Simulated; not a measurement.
BSiNH$_{5}$: geometry relaxation

The run: geometry relaxation of BSiNH$_{5}$, multiplicity 2. Method and program: UKS BHLYP-D4/6-31G.

It belongs to a series of runs on one base structure; here: start relaxed.

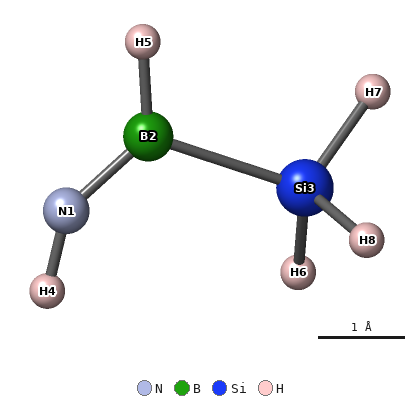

Figure 1. The input geometry (ball-and-stick view, seen at a tilt; atoms are numbered from 1 in the order of the input).

Input
```yaml
crystal:
  periodic: [false, false, false]
  atoms:
    - { symbol: "N", position_ang: [-1.27915, 0.73074, -1.11433] }
    - { symbol: B, position_ang: [-0.05988, 0.28937, -1.01761] }
    - { symbol: Si, position_ang: [0.55532, -0.41063, 0.79654] }
    - { symbol: H, position_ang: [-2.12619, 0.86358, -0.60513] }
    - { symbol: H, position_ang: [0.74766, 0.26546, -1.86501] }
    - { symbol: H, position_ang: [-0.52797, -1.06623, 1.53944] }
    - { symbol: H, position_ang: [1.64707, -1.38304, 0.65563] }
    - { symbol: H, position_ang: [1.04315, 0.71076, 1.61047] }
magnetization:
  spin_polarized: true
  initial_magnetization: 1
basis:
  gaussian: { orbitals: "6-31G" }
hamiltonian:
  xc: bhlyp
  dispersion: d4
relax:
  f_tol: 0.02
  max_steps: 40
```

Hardware: 1 CPU thread, shared host.

Run as:
```bash
dft run input.yaml --threads 1 --pin off --max-ram 2048MiB --backend cpu --events-out ev --progress --plain --runs-dir out
```

What the program printed
```
Error: YAML parse error: error: line 18 column 7: hamiltonian.xc: unknown variant `bhlyp`, expected one of `lda`, `lda-pw`, `pw92`, `pbe`, `pbesol`, `rpbe`, `revpbe`, `blyp`, `pbe0`, `revpbe0`, `b3lyp`, `b3lyp5`, `hse06`, `wpbeh`, `hiss`, `lc_wpbe`, `cam_b3lyp`, `hf`, `r2scan`, `r2scanh`, `r2scan0`, `r2scan50`
  --> <input>:18:7
   |
16 |   gaussian: { orbitals: "6-31G" }
17 | hamiltonian:
18 |   xc: bhlyp
   |       ^ hamiltonian.xc: unknown variant `bhlyp`, expected one of `lda`, `lda-pw`, `pw92`, `pbe`, `pbesol`, `rpbe`, `revpbe`, `blyp`, `pbe0`, `revpbe0`, `b3lyp`, `b3lyp5`, `hse06`, `wpbeh`, `hiss`, `lc_wpbe`, `cam_b3lyp`, `hf`, `r2scan`, `r2scanh`, `r2scan0`, `r2scan50`
19 |   dispersion: d4
20 | relax:
   |
```

What the run reported

- outcome: refused by the program

The program refused the input: “YAML parse error: error: line 18 column 7: hamiltonian.xc: unknown variant `bhlyp`, expected one of `lda`, `lda-pw`, `pw92`, `pbe`, `pbesol`, `rpbe`, `revpbe`, `blyp`, `pbe0`, `revpbe0`, `b3lyp`, `b3lyp5`, `hse06`, `wpbeh`, `hiss`, `lc_wpbe`, `cam_b3lyp`, `hf`, `r2scan`, `r2scanh`, `r2scan0`, `r2scan50` --> …”

Run time: the BHLYP-D4/6-31G relaxation behind this (8 atoms in its input) lasted 0.01 s of wall time on one thread (processor not recorded). The program was a development build.
